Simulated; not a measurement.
# Hf2Ge3Ru: from a guess to a relaxed structure, part 2 of 3

Where does this trial cell of Hf2Ge3Ru go when cell and atoms are let free?

DFT PBE, scalar-relativistic, plane waves, PAW. Earlier steps stand in the parts before.

## Step 5: Final relaxation

The end of the coarse run is made exact in the group found at a tolerance of 0.06 Å and reduced to its primitive cell.

The input, input.yaml:

```yaml
crystal:
  lattice:
    - [3.9002352645, 0.0, 0.0]
    - [0.0, 3.9002352645, 0.0]
    - [0.0, 0.0, 8.985534674]
  atoms:
    - { symbol: Hf, position: [0.0, 0.5, 0.5] }
    - { symbol: Hf, position: [0.5, 0.0, 0.5] }
    - { symbol: Ge, position: [0.5, 0.5, 0.2783758861] }
    - { symbol: Ge, position: [0.5, 0.5, 0.7216241139] }
    - { symbol: Ge, position: [0.5, 0.5, 0.0] }
    - { symbol: Ru, position: [0.0, 0.0, 0.0], spin: 2.04 }
basis:
  ecutwfc: 420
kpoints:
  mp_grid: { grid: [10, 10, 4] }
hamiltonian:
  xc: pbe
scf:
  occupations: { method: gaussian, width: 0.1 }
output:
  forces: true
  stress: true
  eigenvalues: true
  populations: true
  write_density: true
  write_potential: true
  elf: true
  volumetric_format: npy
magnetization:
  spin_polarized: true
relax:
  adjacent_minimum: "off"
  f_tol: 0.01
  max_steps: 80
  cell: { stress_tol: 0.05 }
```

On the command line:

```
> dft run input.yaml --threads 1 --pin off --max-ram 2560MiB --backend cpu --events-out ev --progress --plain --runs-dir out
```

Log:

```text
Warning: RAYON_NUM_THREADS=1 ignored (pool sized by the plan → 1); use --threads N
Engine: dft, aarch64-unknown-linux-gnu
Pseudopotentials: kind: paw
Pseudopotential: Hf, paw, valence charge 26, recommended cutoff 420 eV (normal), Hf.paw
Pseudopotential: Ge, paw, valence charge 14, recommended cutoff 420 eV (normal), Ge.paw
Pseudopotential: Ru, paw, valence charge 16, recommended cutoff 420 eV (normal), Ru.paw
Functional definition: PBE
  parameter kappa = 0.804
  parameter beta = 0.06672455060314922
  exchange = pbe_x(kappa = kappa, mu = beta*pi^2/3)
  correlation = pbe_c(beta = beta)
Crystal: 6 atoms, lattice volume = 136.686 Å³
Basis set: ecut = 420 eV, 2687 PW (Γ), exchange–correlation on 54×54×128 points (8 copies of the dense FFT grid, shifted against one another)
Bands: 68, of which v1, the nominal top of the filled ones, is band 55 counted from 1 (54 counted from 0)
Symmetry: 16 space group operations
Space group: P4/mmm (ITA 123), of the structure as read, at distance tolerance 5.2e-5 Å
Magnetic group: BNS 123.339 (UNI 999), of the structure as read, at distance tolerance 5.2e-5 Å
k-points: 63 of 400
Non-local potential: Hf, projectors of the file, l = 0: 3, l = 1: 2, l = 2: 2, l = 3: 3
Non-local potential: Ge, projectors of the file, l = 0: 2, l = 1: 2, l = 2: 3, l = 3: 1
Non-local potential: Ru, projectors of the file, l = 0: 3, l = 1: 2, l = 2: 2, l = 3: 1
PAW form: soft (Blöchl's): semilocal exchange-correlation on the pseudo side does not see the compensation charge
PAW one-centre angular grid: Hf, 590 points (default); XC on 64 Gauss nodes
PAW one-centre angular grid: Ge, 590 points (default); XC on 64 Gauss nodes
PAW one-centre angular grid: Ru, 590 points (default); XC on 64 Gauss nodes
Initial density: superposition of atomic densities (chi_scale 0.1, normalization cell, long waves 4 % of neutral atoms (reshape's long-wave potential 1.04 eV rms, cloud 3.21 Å wide))
Starting moments: Σ|m| = 2.04 μB on 1 of 6 sites
Initial wavefunctions: pseudopotential atomic-orbital guess
Functional: x = pbe(κ = 0.804, μ = 0.2195149727645171), c = pbe(β = 0.06672455060314922)
SCF iter   1: F=—  HF=-50233.843920 eV  |F-HF|=—  |Δ(HF+E_count)|=         —  Δρ=1.46e-1 (↑1.46e-1 ↓1.30e-1)  dr2=9.50e2  dr2_m=1.79e-1  M=1.936 μB ∫|m|=1.983 μB  β_m=0.30  ethr=3.10e-3  ⟨swp⟩=5.8  Hψ=30145  notcnv=0  defer=31
Mixer restart at iter 1: flushing history
preconditioner: auto → Kerker (q_TF=auto, 2.631 Å⁻¹)  [metal: Δε(μ)=0.010 eV  Ē_g=17.254 eV  σ=0.100 eV  W_gap=0.05  n_scr=38 (ndim 8)  ℏωp=29.5 eV  f_vac=0.013  D(μ)=3.90/eV (n_scr^D=26)]
spin=Collinear: Kerker preconditioning applied to the charge; magnetization (m = ρ↑ − ρ↓) channel mixes plain (no charge-response kernel on spin).
SCF iter   2: F=—  HF=-50223.192710 eV  |F-HF|=—  |Δ(HF+E_count)|=    1.07e1  Δρ=7.99e-2 (↑6.57e-2 ↓7.99e-2)  dr2=3.44e2  dr2_m=1.52e-1  M=2.607 μB ∫|m|=2.629 μB  β_m=0.46  ethr=3.10e-3  ⟨swp⟩=4.0  Hψ=19483  notcnv=0  defer=689
SCF iter   3: F=—  HF=-50201.814698 eV  |F-HF|=—  |Δ(HF+E_count)|=    2.14e1  Δρ=4.11e-2 (↑4.11e-2 ↓2.83e-2)  dr2=4.49e1  dr2_m=3.15e-1  M=3.027 μB ∫|m|=3.115 μB  β_m=0.48  ethr=3.10e-3  ⟨swp⟩=4.1  Hψ=21510  notcnv=0  defer=605
SCF iter   4: F=—  HF=-50200.254849 eV  |F-HF|=—  |Δ(HF+E_count)|=    1.56e0  Δρ=2.28e-2 (↑2.28e-2 ↓2.17e-2)  dr2=5.69e0  dr2_m=1.95e-2  M=3.043 μB ∫|m|=3.135 μB  β_m=0.61  ethr=3.10e-3  ⟨swp⟩=3.7  Hψ=18567  notcnv=0  defer=595
SCF iter   5: F=—  HF=-50201.448155 eV  |F-HF|=—  |Δ(HF+E_count)|=    1.19e0  Δρ=1.05e-2 (↑1.05e-2 ↓1.05e-2)  dr2=3.93e-1  dr2_m=5.38e-2  M=2.790 μB ∫|m|=2.933 μB  β_m=0.71  ethr=3.10e-3  ⟨swp⟩=2.8  Hψ=18119  notcnv=0  defer=607
SCF iter   6: F=—  HF=-50201.315252 eV  |F-HF|=—  |Δ(HF+E_count)|=   1.33e-1  Δρ=6.57e-3 (↑3.26e-3 ↓6.57e-3)  dr2=2.11e-1  dr2_m=1.12e-2  M=2.709 μB ∫|m|=2.855 μB  β_m=0.78  ethr=3.57e-4  ⟨swp⟩=2.1  Hψ=17088  notcnv=0  defer=619
SCF iter   7: F=—  HF=-50201.328491 eV  |F-HF|=—  |Δ(HF+E_count)|=         —  Δρ=3.82e-3 (↑2.65e-3 ↓3.82e-3)  dr2=3.01e-2  dr2_m=8.54e-3  M=2.503 μB ∫|m|=2.665 μB  β_m=0.78  ethr=1.91e-4  ⟨swp⟩=2.2  Hψ=15665  notcnv=0  defer=619
Mixer restart at iter 7: flushing history
SCF iter   8: F=—  HF=-50201.331342 eV  |F-HF|=—  |Δ(HF+E_count)|=   2.85e-3  Δρ=2.56e-3 (↑1.15e-3 ↓2.56e-3)  dr2=1.13e-2  dr2_m=2.02e-3  M=2.508 μB ∫|m|=2.667 μB  β_m=0.89  ethr=2.74e-5  ⟨swp⟩=2.0  Hψ=13996  notcnv=0  defer=616
SCF iter   9: F=—  HF=-50201.338783 eV  |F-HF|=—  |Δ(HF+E_count)|=   7.44e-3  Δρ=2.24e-3 (↑4.63e-4 ↓2.24e-3)  dr2=4.06e-3  dr2_m=1.58e-3  M=2.509 μB ∫|m|=2.669 μB  β_m=0.95  ethr=1.03e-5  ⟨swp⟩=2.0  Hψ=15299  notcnv=0  defer=616
SCF iter  10: F=—  HF=-50201.341519 eV  |F-HF|=—  |Δ(HF+E_count)|=   2.74e-3  Δρ=1.86e-3 (↑3.48e-4 ↓1.86e-3)  dr2=1.55e-3  dr2_m=1.10e-3  M=2.499 μB ∫|m|=2.660 μB  β_m=0.97  ethr=3.69e-6  ⟨swp⟩=2.0  Hψ=15546  notcnv=0  defer=618
SCF iter  11: F=—  HF=-50201.343568 eV  |F-HF|=—  |Δ(HF+E_count)|=   2.05e-3  Δρ=1.27e-3 (↑2.95e-4 ↓1.27e-3)  dr2=7.38e-4  dr2_m=5.57e-4  M=2.486 μB ∫|m|=2.649 μB  β_m=0.99  ethr=1.41e-6  ⟨swp⟩=2.0  Hψ=15632  notcnv=0  defer=616
SCF iter  12: F=—  HF=-50201.344888 eV  |F-HF|=—  |Δ(HF+E_count)|=   1.32e-3  Δρ=6.71e-4 (↑2.43e-4 ↓6.71e-4)  dr2=1.05e-3  dr2_m=1.50e-4  M=2.471 μB ∫|m|=2.636 μB  β_m=0.89  ethr=6.71e-7  ⟨swp⟩=2.8  Hψ=16051  notcnv=0  defer=617
SCF iter  13: F=—  HF=-50201.344833 eV  |F-HF|=—  |Δ(HF+E_count)|=   5.54e-5  Δρ=2.95e-4 (↑1.41e-4 ↓2.95e-4)  dr2=2.82e-4  dr2_m=1.96e-5  M=2.468 μB ∫|m|=2.633 μB  β_m=0.89  ethr=6.71e-7  ⟨swp⟩=2.0  Hψ=15569  notcnv=0  defer=619
SCF iter  14: F=—  HF=-50201.344742 eV  |F-HF|=—  |Δ(HF+E_count)|=   9.09e-5  Δρ=9.49e-5 (↑4.43e-5 ↓9.49e-5)  dr2=2.39e-5  dr2_m=3.46e-6  M=2.470 μB ∫|m|=2.635 μB  β_m=0.94  ethr=2.56e-7  ⟨swp⟩=2.0  Hψ=15455  notcnv=0  defer=619
SCF iter  15: F=—  HF=-50201.344756 eV  |F-HF|=—  |Δ(HF+E_count)|=   1.43e-5  Δρ=2.91e-5 (↑2.10e-5 ↓2.91e-5)  dr2=3.04e-6  dr2_m=2.76e-7  M=2.470 μB ∫|m|=2.635 μB  β_m=0.97  ethr=2.17e-8  ⟨swp⟩=2.0  Hψ=15470  notcnv=0  defer=619
SCF iter  16: F=—  HF=-50201.344757 eV  |F-HF|=—  |Δ(HF+E_count)|=   3.43e-7  Δρ=2.26e-5 (↑8.42e-6 ↓2.26e-5)  dr2=7.65e-7  dr2_m=1.39e-7  M=2.470 μB ∫|m|=2.635 μB  β_m=0.88  ethr=2.76e-9  ⟨swp⟩=2.0  Hψ=15575  notcnv=0  defer=619
SCF iter  17: F=—  HF=-50201.344757 eV  |F-HF|=—  |Δ(HF+E_count)|=   2.49e-7  Δρ=1.09e-5 (↑4.72e-6 ↓1.09e-5)  dr2=5.21e-7  dr2_m=3.55e-8  M=2.470 μB ∫|m|=2.635 μB  β_m=0.82  ethr=6.96e-10  ⟨swp⟩=2.0  Hψ=15539  notcnv=0  defer=619
SCF iter  18: F=—  HF=-50201.344757 eV  |F-HF|=—  |Δ(HF+E_count)|=   5.72e-8  Δρ=4.09e-6 (↑2.08e-6 ↓4.09e-6)  dr2=1.07e-7  dr2_m=4.00e-9  M=2.470 μB ∫|m|=2.635 μB  β_m=0.91  ethr=4.74e-10  ⟨swp⟩=2.0  Hψ=15290  notcnv=0  defer=619
SCF iter  19: F=—  HF=-50201.344757 eV  |F-HF|=—  |Δ(HF+E_count)|=   1.55e-8  Δρ=2.58e-6 (↑8.06e-7 ↓2.58e-6)  dr2=2.98e-8  dr2_m=2.36e-9  M=2.470 μB ∫|m|=2.635 μB  β_m=0.95  ethr=9.74e-11  ⟨swp⟩=2.0  Hψ=15156  notcnv=0  defer=619
SCF iter  20: F=-50201.344757 eV  HF=-50201.344757 eV  |F-HF|=4.83e-8  |Δ(HF+E_count)|=   6.64e-9  Δρ=2.61e-6 (↑6.89e-7 ↓2.61e-6)  dr2=5.20e-8  dr2_m=1.82e-9  M=2.470 μB ∫|m|=2.635 μB  ethr=2.71e-11  ⟨swp⟩=12.7  Hψ=63322  notcnv=0
SCF 1 converged in 20 iterations: F = -50201.344757 eV  dr2 = 5.20e-8
relax step   1: F+E_penalty+E_count = -50201.34475681 eV  Δ(F+E_penalty+E_count) = +0.000e0 eV  max|allowed force component| = 2.158e-2 eV/Å  Δτ_max = 0.0000 Å  P = +0.991 GPa  Ω = 136.686 Å³  (20 SCF iters, dr2 threshold 1.00e-7 eV, accepted)
[... 21 lines left out ...]
relax step   2: F+E_penalty+E_count = -50201.35203977 eV  Δ(F+E_penalty+E_count) = -7.283e-3 eV  max|allowed force component| = 1.043e-1 eV/Å  Δτ_max = 0.0041 Å  P = -0.637 GPa  Ω = 140.141 Å³  energy of the carried Pulay correction = -7.521e-4 eV  (11 SCF iters, dr2 threshold 6.00e-7 eV, accepted)
[... 18 lines left out ...]
relax step   3: F+E_penalty+E_count = -50201.35530187 eV  Δ(F+E_penalty+E_count) = -3.262e-3 eV  max|allowed force component| = 6.267e-3 eV/Å  Δτ_max = 0.0057 Å  P = -0.094 GPa  Ω = 139.229 Å³  energy of the carried Pulay correction = -5.555e-4 eV  (11 SCF iters, dr2 threshold 6.00e-7 eV, accepted)
[... 15 lines left out ...]
relax step   4: F+E_penalty+E_count = -50201.35566302 eV  Δ(F+E_penalty+E_count) = -3.611e-4 eV  max|allowed force component| = 1.067e-2 eV/Å  Δτ_max = 0.0014 Å  P = +0.005 GPa  Ω = 139.119 Å³  energy of the carried Pulay correction = -5.315e-4 eV  (10 SCF iters, dr2 threshold 1.84e-7 eV, accepted)
[... 18 lines left out ...]
relax step   5: F+E_penalty+E_count = -50201.35577451 eV  Δ(F+E_penalty+E_count) = -1.115e-4 eV  max|allowed force component| = 1.635e-4 eV/Å  Δτ_max = 0.0007 Å  P = +0.017 GPa  Ω = 139.113 Å³  energy of the carried Pulay correction = -5.304e-4 eV  (12 SCF iters, dr2 threshold 1.72e-8 eV, accepted)
[... 28 lines left out ...]
relax step   6: F+E_penalty+E_count = -50201.35634002 eV  Δ(F+E_penalty+E_count) = -5.655e-4 eV  max|allowed force component| = 1.084e-4 eV/Å  Δτ_max = 0.0000 Å  P = +0.016 GPa  Ω = 139.113 Å³  stress off target by 2.09e-2 GPa  SCF on the basis re-selected at this cell (its energy is not comparable with the rows above)  (22 SCF iters)
basis re-selected at this cell: Δ(F+E_penalty+E_count) = -5.655e-4 eV, ΔP = -0.001 GPa vs the last step (what re-selecting the basis moved, of the pressure what is left beyond the Pulay correction that the steps carried, after the strain that the cell walked since its last selection, with what the two solves' SCF thresholds leave and, on support functions, any second-order correction that the steps lacked; it is no measure of the basis error at this ecutwfc). The dense FFT grid was sized anew with the basis: this SCF ran on 27×27×60 points, the steps before it on 27×27×64, so part of this shift can come from that change (see relax.cell in the input reference). This SCF's stress stands 2.09e-2 GPa from its target on what of the cell is left free (relax.cell.stress_tol is 5.00e-2 GPa) and its largest allowed force component is 1.08e-4 eV/Å (relax.f_tol is 1.00e-2 eV/Å): within both
SCF converged after 22 iterations
Magnetization: 2.5877 μB (56.2938 up, 53.7062 down)
Absolute magnetization: 2.7587 μB (∫|ρ↑−ρ↓|, with the PAW one-centre terms)
Spin contamination: 0.2110 ħ² per cell (⟨S²⟩ above its minimum at these occupations)
Per-site moments (μB) at R_I (Å): [(0.05309447810469703, 1.1496624775545106), (0.05309447810469734, 1.1496624775545106), (0.03131687355192884, 1.0289544050431696), (0.03131687355192911, 1.0289544050431685), (-0.013316148584816105, 1.0289544050431685), (2.0395255948179085, 1.151664451296269)]
Free energy (F): -50201.356340 eV
Harris-Foulkes:  -50201.356340 eV  (|F-HF|=7.28e-12)
Internal energy: -50201.311875 eV  (E = F + TS)
E sigma→0 (E₀):  -50201.334108 eV
Entropy (-TS):   -0.044465 eV (-7.411 meV/atom)
Fermi energy:    12.023851 eV
--- Per-component energies (eV) ---
  E_band       = -816.044595
  E_kinetic    = 1701.676030
  E_local      = -24386.887402  (includes V_loc(G=0)·N_el)
  E_nonlocal   = -886.343430
  E_hartree    = 11018.012935
  E_xc         = -1014.759161
  E_vxc        = -961.600119  (∫ρ·V_xc dr)
  E_paw        = -23377.358321  (= ΣΔE_a)
  E_vpaw       = 1681.083819  (= ΣTr[D̂ρ^β])
  E_aug_tail   = 0.000687  (compensation charges beyond the density's cutoff)
  E_ewald      = -13255.653212
  E_smearing   = -0.044465  (= −TS)
  E_closure    = -0.000000  (closes the sum)
  Σ components = -50201.356340   (vs F -50201.356340, Δ=0.00e0)
--- Forces (eV/Å), atoms counted from 1 ---
  atom   1  Hf    -0.00000000     0.00000000     0.00000000
  atom   2  Hf    -0.00000000    -0.00000000     0.00000000
  atom   3  Ge     0.00000000     0.00000000    -0.00010838
  atom   4  Ge     0.00000000     0.00000000     0.00010838
  atom   5  Ge    -0.00000000    -0.00000000     0.00000000
  atom   6  Ru     0.00000000     0.00000000     0.00000000
  max |Σ_I F_I| component: 1.36e-20 eV/Å
--- Stress (GPa, compression-positive) ---
        0.020950       0.000000       0.000000
        0.000000       0.020950       0.000000
        0.000000       0.000000       0.006678
  P = ⅓ Tr σ = 0.0162 GPa (0.162 kbar)
--- Band table (eV; the first three rows and the last of 126) ---
  k-point 0 ↑: bands = ["-60.8686", "-49.5027", "-49.3049", "-30.9311", "-30.9282", "-30.9282", "-18.7369", "-18.7369", "-18.3415", "-18.0065", "-17.5889", "-17.5889", "-12.4408", "-12.3540", "-12.3540", "-12.3500", "-12.3337", "-12.0137", "-11.9995", "-11.9995", "-11.9976", "-11.9976", "-11.9962", "-11.9889", "-11.9791", "-11.9790", "-11.9704", "0.5589", "0.5661", "0.5661", "0.5687", "0.5892", "0.6009", "0.6009", "0.6229", "0.6394", "0.6394", "0.6746", "0.6746", "0.6756", "0.6792", "1.5504", "3.6187", "3.6359", "8.5270", "8.6967", "9.4270", "9.7803", "10.1813", "10.1813", "10.2824", "10.5121", "10.6700", "10.8069", "10.8069", "12.1074", "12.1074", "13.4729", "14.3572", "14.5218", "14.5218", "15.4083", "15.7100", "16.2550", "16.2550", "17.7689", "17.7689", "18.5773"]
[... 3 lines left out ...]
--- Relaxed structure (5 steps of the walk, 5 accepted, 1 SCFs on fresh bases) ---
  F+E_penalty+E_count = -50201.35634002 eV   max|allowed force component| = 1.084e-4 eV/Å   (the final SCF, on the basis selected at the relaxed cell)
  cell:  # Å, volume = 139.1134 Å³
    - [3.948362391093703, -1.0936643166142307e-33, 0.0]
    - [-1.0936643166142307e-33, 3.948362391093703, 0.0]
    - [0.0, 0.0, 8.923493141348558]
  atoms:
    - { symbol: Hf, position: [-4.367029625290599e-34, 0.5000000000000001, 0.5000000000000001] }
    - { symbol: Hf, position: [0.5000000000000001, 1.252177590585018e-35, 0.5000000000000001] }
    - { symbol: Ge, position: [0.5000000000000001, 0.5000000000000001, 0.27953570219697665] }
    - { symbol: Ge, position: [0.5000000000000001, 0.5000000000000001, 0.7204642978030236] }
    - { symbol: Ge, position: [0.5000000000000001, 0.5000000000000001, 0.0] }
    - { symbol: Ru, position: [4.23586442453099e-34, 2.7326083491585763e-37, 0.0] }
--- Löwdin populations: 6 sites ---
  site symbol       q [e]    m [muB]
     0     Hf     25.8689     0.0869
     1     Hf     25.8689     0.0869
     2     Ge     14.1466     0.0604
     3     Ge     14.1466     0.0604
     4     Ge     14.1842    -0.0273
     5     Ru     15.6249     2.3183
  spilling = 0.001454 (of n_electrons = 110.000000)
```

Wall time 10 min (1 thread of Arm Neoverse V2, shared host); peak memory 1 GiB.

Step by step:

```
step  E - E(step 1) (eV/cell)  largest force component (eV/Å)  pressure (GPa)  volume (Å³)
   1                   0.0000                          0.0216            0.99       136.69
   2                  -0.0073                          0.1043           -0.64       140.14
   3                  -0.0105                          0.0063           -0.09       139.23
   4                  -0.0109                          0.0107            0.00       139.12
   5                  -0.0110                          0.0002            0.02       139.11
   6                  -0.0116                          0.0001            0.02       139.11
```

Step 1 is the start. Step 6 repeats the geometry before it on a plane-wave basis chosen anew for that cell, so its energy need not be comparable with the rows above.

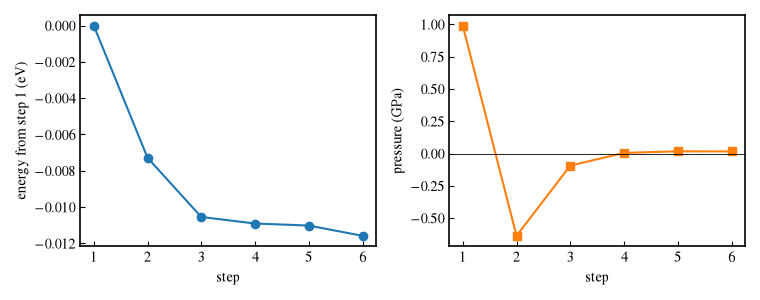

Energy and pressure along the relaxation.

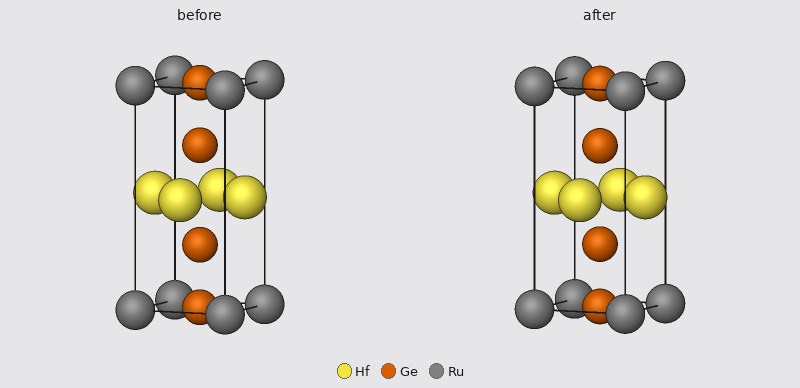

The structure before (left) and after (right) the relaxation, drawn at the same scale. The change is too small to see at this scale.

|  | before | after | change |
| --- | --- | --- | --- |
| a (Å) | 3.900 | 3.948 | +1.2 % |
| b (Å) | 3.900 | 3.948 | +1.2 % |
| c (Å) | 8.986 | 8.923 | -0.7 % |
| volume (Å³/atom) | 22.78 | 23.19 | +1.8 % |
| shortest distance (Å) | 2.501 | 2.494 | -0.3 % |
| space group (0.01 Å) | P4/mmm | P4/mmm | same |

The run keeps the 16 symmetry operations of the start, so it could not have lowered the symmetry.

By site:

| atom | moment in the atom's sphere (μB) | Löwdin electrons |
| --- | --- | --- |
| Hf1 | 0.05 | 25.87 |
| Hf2 | 0.05 | 25.87 |
| Ge3 | 0.03 | 14.15 |
| Ge4 | 0.03 | 14.15 |
| Ge5 | -0.01 | 14.18 |
| Ru6 | 2.04 | 15.62 |

The Löwdin counts miss 0.16 of the 110 electrons, which the atomic orbitals do not span, so they are no charges.

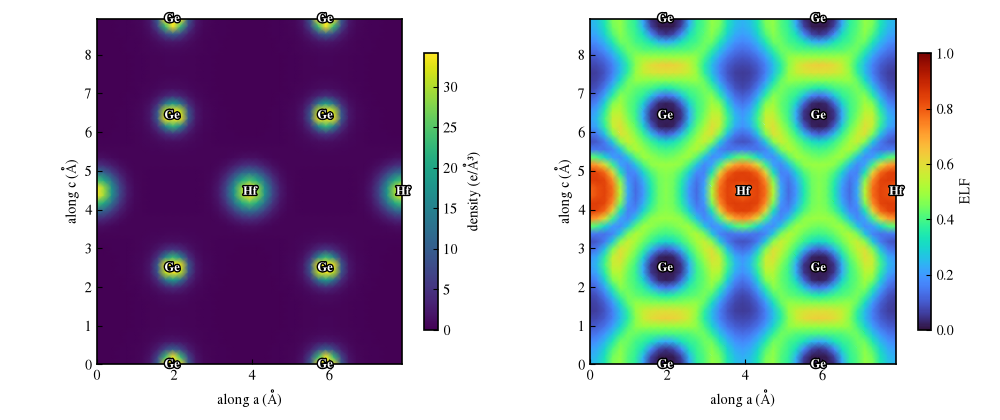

Density (left) and ELF (right) in a lattice plane of the grid's cell (edges 3.95 and 8.92 Å, at 0.500 of the third edge), which holds Hf and Ge. Only atoms in the plane are labelled; the density scale stops at 34.11 e/Å³. Both are smooth fields of the valence electrons: close to the nuclei they are not physical.

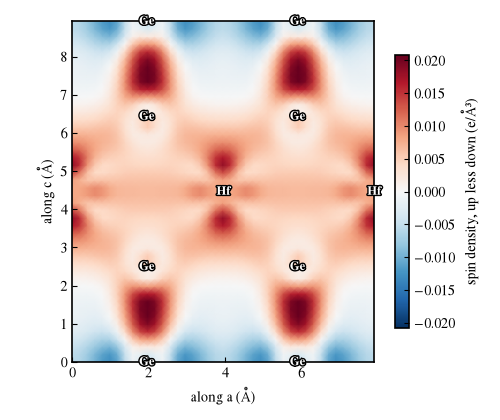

Spin density in a lattice plane of the grid's cell (edges 3.95 and 8.92 Å, at 0.500 of the third edge), which holds Hf and Ge.

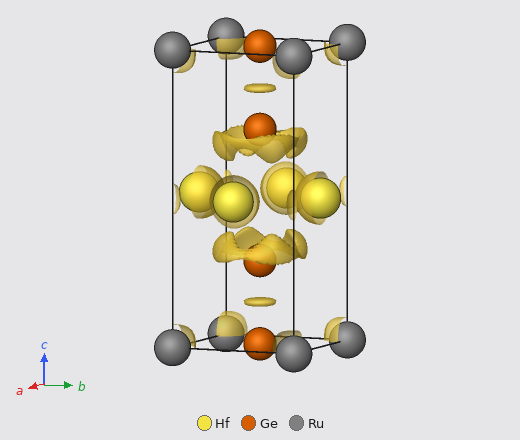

Surface of ELF = 0.59, drawn in one cell.

Outside the cores ELF peaks at 0.65 between the atoms, 2.0 Å from Hf; 0.65 beside Ge, off the lines to its neighbours, 1.4 Å from Ge; 0.63 on the Ge–Ge line, 1.2 Å from Ge.

[end of part 2 of 3]
